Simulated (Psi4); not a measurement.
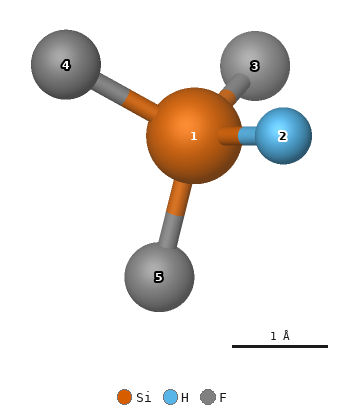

Fig. 1: The structure as given in the input (ball-and-stick view, seen at a tilt; atoms are numbered from 1 in the order of the input).

**Run report: SiHF₃, frequency calculation (part 1 of 3)**

System: SiHF₃, SMILES [H][Si](F)(F)F.
Method: SVWN-RPA/6-31+G*, RKS (Psi4 1.11).

The geometry was optimised with SVWN-RPA/6-31+G*.

### The input (input.inp)
```
memory 1.6 GB

molecule {
  0 1
  Si     0.00033070     0.00002079     0.09715649
  H      0.02182067    -0.03094427     2.88183045
  F      2.80529654     0.01720785    -0.99598015
  F     -1.42419587     2.44265054    -0.93587741
  F     -1.40574081    -2.42566757    -0.99837255
  units au
}

set basis 6-31+G*
set t 298.15
set rotational_symmetry_number 3

E, wfn = frequency("svwn", return_wfn=True)
print_variables()
```

Run on 1 thread of Intel Xeon (Granite Rapids), 64 GiB of memory available, shared host.

Run as:
```bash
psi4 -i input.inp -o input.out -n 1
```

### Output
```
Psi4 1.11 release

gradient() will perform analytic gradient computation.

   => Loading Basis Set <=

    Name: 6-31+G*
    Role: ORBITAL
    Keyword: BASIS

         ---------------------------------------------------------
                                   SCF
                              RKS Reference
                        1 Threads,   1525 MiB Core
         ---------------------------------------------------------

  ==> Geometry <==

    Molecular point group: c1
    Full point group: C1

    Geometry (in Bohr), charge = 0, multiplicity = 1:

       Center              X                  Y                   Z               Mass
    ------------   -----------------  -----------------  -----------------  -----------------
         SI           0.005411883119    -0.007178168986     0.679235983012    27.976926534650
         H            0.026901853119    -0.038143228986     3.463909943012     1.007825032230
         F            2.810377723119     0.010008891014    -0.413900656988    18.998403162730
         F           -1.419114686881     2.435451581014    -0.353797916988    18.998403162730
         F           -1.400659626881    -2.432866528986    -0.416293056988    18.998403162730

  Running in c1 symmetry.

  Rotational constants: A =      0.23260  B =      0.23178  C =      0.13355 [cm^-1]
  Rotational constants: A =   6973.23166  B =   6948.59691  C =   4003.68072 [MHz]
  Nuclear repulsion =  186.134182285950345

  Charge       = 0
  Multiplicity = 1
  Electrons    = 42
  Nalpha       = 21
  Nbeta        = 21

  ==> Algorithm <==

  SCF Algorithm Type is DF.
  DIIS enabled.
  MOM disabled.
  Fractional occupation disabled.
  Guess Type is SAD.
  Energy threshold   = 1.00e-08
  Density threshold  = 1.00e-08
  Integral threshold = 1.00e-12

  ==> Primary Basis <==

  Basis Set: 6-31+G*
    Blend: 6-31+G*
    Number of shells: 36
    Number of basis functions: 82
    Number of Cartesian functions: 82
    Spherical Harmonics?: false
    Max angular momentum: 2

  ==> DFT Potential <==

   => LibXC <=

    Version 7.1.2

   => Composite Functional: SVWN <=

    Slater exchange
    Vosko, Wilk & Nusair (VWN5_RPA)

    Deriv               =              1
    GGA                 =          FALSE
    Meta                =          FALSE

    Exchange Hybrid     =          FALSE
    MP2 Hybrid          =          FALSE

   => Exchange Functionals <=

    1.0000         XC_LDA_X

   => Correlation Functionals <=

    1.0000   XC_LDA_C_VWN_RPA

   => LibXC Density Thresholds  <==

    XC_LDA_C_VWN_RPA:  1.00E-15
    XC_LDA_X:  1.00E-15

   => Molecular Quadrature <=

    Radial Scheme          =       TREUTLER
    Pruning Scheme         =           NONE
    Nuclear Scheme         =       TREUTLER

    Blocking Scheme        =         OCTREE
    BS radius alpha        =              1
    Pruning alpha          =              1
    Radial Points          =             75
    Spherical Points       =            302
    Total Points           =         110132
    Total Blocks           =            897
    Max Points             =            256
    Max Functions          =             81
    Weights Tolerance      =       1.00E-15

   => Loading Basis Set <=

    Name: (6-31+G* AUX)
    Role: JKFIT
    Keyword: DF_BASIS_SCF

  ==> Integral Setup <==

  DFHelper Memory: AOs need 0.027 GiB; user supplied 1.061 GiB.
  SCF_SUBTYPE=INCORE selected. In-core MEM_DF algorithm will be used.
  Using in-core AOs.

  ==> MemDFJK: Density-Fitted J/K Matrices <==

    J tasked:                   Yes
    K tasked:                    No
    wK tasked:                   No
    Memory [MiB]:              1086
    Algorithm:                 Core
    Schwarz Cutoff:           1E-12
    Mask sparsity (%):       0.4164
    Fitting Condition:        1E-10

   => Auxiliary Basis Set <=

  Basis Set: (6-31+G* AUX)
    Blend: HEAVY-AUG-CC-PVDZ-JKFIT
    Number of shells: 133
    Number of basis functions: 478
    Number of Cartesian functions: 478
    Spherical Harmonics?: false
    Max angular momentum: 3

  Cached 100.0% of DFT collocation blocks in 0.057 [GiB].

  Minimum eigenvalue in the overlap matrix is 4.7056330202E-04.
  Reciprocal condition number of the overlap matrix is 5.8074930897E-05.
    Using symmetric orthogonalization.

  ==> Pre-Iterations <==

  SCF Guess: Superposition of Atomic Densities via on-the-fly atomic UHF (no occupation information).

   -------------------------
    Irrep   Nso     Nmo
   -------------------------
     A         82      82
   -------------------------
    Total      82      82
   -------------------------

  ==> Iterations <==

                           Total Energy        Delta E     RMS |[F,P]|

   @DF-RKS iter SAD:  -587.17878143981250   -5.87179e+02   0.00000e+00
   @DF-RKS iter   1:  -587.46767322876599   -2.88892e-01   7.77144e-03 DIIS/ADIIS
   @DF-RKS iter   2:  -587.10658980509936    3.61083e-01   1.53586e-02 DIIS/ADIIS
   @DF-RKS iter   3:  -587.59670933017992   -4.90120e-01   7.74474e-04 DIIS/ADIIS
   @DF-RKS iter   4:  -587.59874005609720   -2.03073e-03   1.52313e-04 DIIS/ADIIS
   @DF-RKS iter   5:  -587.59880291982608   -6.28637e-05   4.06418e-05 DIIS
   @DF-RKS iter   6:  -587.59880879268178   -5.87286e-06   6.31541e-06 DIIS
   @DF-RKS iter   7:  -587.59880886854273   -7.58610e-08   2.35970e-06 DIIS
   @DF-RKS iter   8:  -587.59880887959514   -1.10524e-08   6.23049e-07 DIIS
   @DF-RKS iter   9:  -587.59880888046246   -8.67317e-10   3.04334e-08 DIIS
   @DF-RKS iter  10:  -587.59880888046462   -2.16005e-12   2.94658e-09 DIIS
  Energy and wave function converged.

  ==> Post-Iterations <==

   Electrons on quadrature grid:
      Ntotal   =   41.9999286547 ; deviation = -7.135e-05

    Orbital Energies [Eh]
    ---------------------

    Doubly Occupied:

       1A    -65.281356     2A    -24.168261     3A    -24.168241
       4A    -24.168147     5A     -5.163604     6A     -3.606557
       7A     -3.606545     8A     -3.602493     9A     -1.154684
      10A     -1.127690    11A     -1.127558    12A     -0.571924
      13A     -0.496369    14A     -0.496249    15A     -0.480582
      16A     -0.442139    17A     -0.442044    18A     -0.419415
      19A     -0.419268    20A     -0.403304    21A     -0.379940

    Virtual:

      22A     -0.037115    23A     -0.033450    24A     -0.033104
      25A     -0.004867    26A      0.053787    27A      0.053919
      28A      0.057766    29A      0.089377    30A      0.171292
      31A      0.171468    32A      0.190747    33A      0.190748
      34A      0.229819    35A      0.259491    36A      0.276878
      37A      0.281689    38A      0.283422    39A      0.283460
      40A      0.299111    41A      0.299333    42A      0.314840
      43A      0.380301    44A      0.380318    45A      0.439245
      46A      0.519288    47A      0.519305    48A      0.655748
      49A      0.853007    50A      0.853607    51A      1.087397
      52A      1.371509    53A      1.394085    54A      1.394143
      55A      1.421585    56A      1.422101    57A      1.441096
      58A      1.453797    59A      1.454046    60A      1.507644
      61A      1.677100    62A      1.685405    63A      1.685603
      64A      1.699736    65A      1.699956    66A      1.709379
      67A      1.730523    68A      1.785427    69A      1.785824
      70A      1.928141    71A      1.928651    72A      2.018862
      73A      2.051812    74A      2.123150    75A      2.123596
      76A      2.678224    77A      2.798066    78A      2.870940
      79A      2.872686    80A      5.305590    81A      5.305942
      82A      5.970273

    Final Occupation by Irrep:
              A
    DOCC [    21 ]
    NA   [    21 ]
    NB   [    21 ]

  @DF-RKS Final Energy:  -587.59880888046462

   => Energetics <=

    Nuclear Repulsion Energy =            186.1341822859503452
    One-Electron Energy =               -1189.4475316895182004
    Two-Electron Energy =                 466.1532891590915142
    DFT Exchange-Correlation Energy =     -50.4387486359882899
    Empirical Dispersion Energy =           0.0000000000000000
    VV10 Nonlocal Energy =                  0.0000000000000000
    Total Energy =                       -587.5988088804646168

Computation Completed

Properties will be evaluated at   0.000000,   0.000000,   0.000000 [a0]

Properties computed using the SCF density matrix

 Multipole Moments:

 ------------------------------------------------------------------------------------
     Multipole            Electronic (a.u.)      Nuclear  (a.u.)        Total (a.u.)
 ------------------------------------------------------------------------------------

 L = 1.  Multiply by 2.5417464519 to convert [e a0] to [Debye]
 Dipole X            :         -0.0128183            0.0180989            0.0052806
 Dipole Y            :          0.0194282           -0.0252921           -0.0058640
 Dipole Z            :         -1.6940875            2.3172890            0.6232015
 Magnitude           :                                                    0.6232515

 ------------------------------------------------------------------------------------

	total time  =          2 seconds =       0.03 minutes

         ------------------------------------------------------------
                                   SCF GRAD
         ------------------------------------------------------------

  ==> Geometry <==

    Molecular point group: c1
    Full point group: C1

    Geometry (in Bohr), charge = 0, multiplicity = 1:

       Center              X                  Y                   Z               Mass
    ------------   -----------------  -----------------  -----------------  -----------------
         SI           0.005411883119    -0.007178168986     0.679235983012    27.976926534650
         H            0.026901853119    -0.038143228986     3.463909943012     1.007825032230
         F            2.810377723119     0.010008891014    -0.413900656988    18.998403162730
         F           -1.419114686881     2.435451581014    -0.353797916988    18.998403162730
         F           -1.400659626881    -2.432866528986    -0.416293056988    18.998403162730

  Nuclear repulsion =  186.134182285950345

  ==> Basis Set <==

  Basis Set: 6-31+G*
    Blend: 6-31+G*
    Number of shells: 36
    Number of basis functions: 82
    Number of Cartesian functions: 82
    Spherical Harmonics?: false
    Max angular momentum: 2

  ==> DFJKGrad: Density-Fitted SCF Gradients <==

    Gradient:                    1
    J tasked:                  Yes
    K tasked:                   No
    wK tasked:                  No
    Integrals threads:           1
    Memory [MiB]:             1144
    Schwarz Cutoff:          1E-12
    Fitting Condition:       1E-10

   => Auxiliary Basis Set <=

  Basis Set: (6-31+G* AUX)
    Blend: HEAVY-AUG-CC-PVDZ-JKFIT
    Number of shells: 133
    Number of basis functions: 478
    Number of Cartesian functions: 478
    Spherical Harmonics?: false
    Max angular momentum: 3

  ==> DFT Potential <==

   => LibXC <=

    Version 7.1.2

   => Composite Functional: SVWN <=

    Slater exchange
    Vosko, Wilk & Nusair (VWN5_RPA)

    Deriv               =              1
    GGA                 =          FALSE
    Meta                =          FALSE

    Exchange Hybrid     =          FALSE
    MP2 Hybrid          =          FALSE

   => Exchange Functionals <=

    1.0000         XC_LDA_X

   => Correlation Functionals <=

    1.0000   XC_LDA_C_VWN_RPA

   => LibXC Density Thresholds  <==

    XC_LDA_C_VWN_RPA:  1.00E-15
    XC_LDA_X:  1.00E-15

   => Molecular Quadrature <=

    Radial Scheme          =       TREUTLER
    Pruning Scheme         =           NONE
    Nuclear Scheme         =       TREUTLER

    Blocking Scheme        =         OCTREE
    BS radius alpha        =              1
    Pruning alpha          =              1
    Radial Points          =             75
    Spherical Points       =            302
    Total Points           =         110132
    Total Blocks           =            897
    Max Points             =            256
    Max Functions          =             81
    Weights Tolerance      =       1.00E-15

  -Total Gradient:
     Atom            X                  Y                   Z
    ------   -----------------  -----------------  -----------------
       1       -0.000001279698     0.000031545036     0.000019870485
       2        0.000030105752     0.000059331371    -0.000001381744
       3       -0.000109127247    -0.000240154706     0.000066163218
       4        0.000015260078    -0.000028874940     0.000045328958
       5        0.000038881443     0.000168273105    -0.000174321649

	total time  =          1 seconds =       0.02 minutes

  Based on options and gradient (rms=9.77E-05), recommend projecting translations and projecting rotations.
hessian() will perform analytic frequency computation.

   => Loading Basis Set <=

    Name: 6-31+G*
    Role: ORBITAL
    Keyword: BASIS

         ---------------------------------------------------------
                                   SCF
                              RKS Reference
                        1 Threads,   1525 MiB Core
         ---------------------------------------------------------

  ==> Geometry <==

    Molecular point group: c1
    Full point group: C1

    Geometry (in Bohr), charge = 0, multiplicity = 1:

       Center              X                  Y                   Z               Mass
    ------------   -----------------  -----------------  -----------------  -----------------
         SI           0.005411883119    -0.007178168986     0.679235983012    27.976926534650
         H            0.026901853119    -0.038143228986     3.463909943012     1.007825032230
         F            2.810377723119     0.010008891014    -0.413900656988    18.998403162730
         F           -1.419114686881     2.435451581014    -0.353797916988    18.998403162730
         F           -1.400659626881    -2.432866528986    -0.416293056988    18.998403162730

  Running in c1 symmetry.

  Rotational constants: A =      0.23260  B =      0.23178  C =      0.13355 [cm^-1]
  Rotational constants: A =   6973.23166  B =   6948.59691  C =   4003.68072 [MHz]
  Nuclear repulsion =  186.134182285950345

  Charge       = 0
  Multiplicity = 1
  Electrons    = 42
  Nalpha       = 21
  Nbeta        = 21

  ==> Algorithm <==
```

Time and hardware: the Psi4 run behind this (5 atoms in its input) took 32 s of wall time on one thread of Intel Xeon 6975P-C (Granite Rapids). The machine was shared with other jobs, which can slow a run.
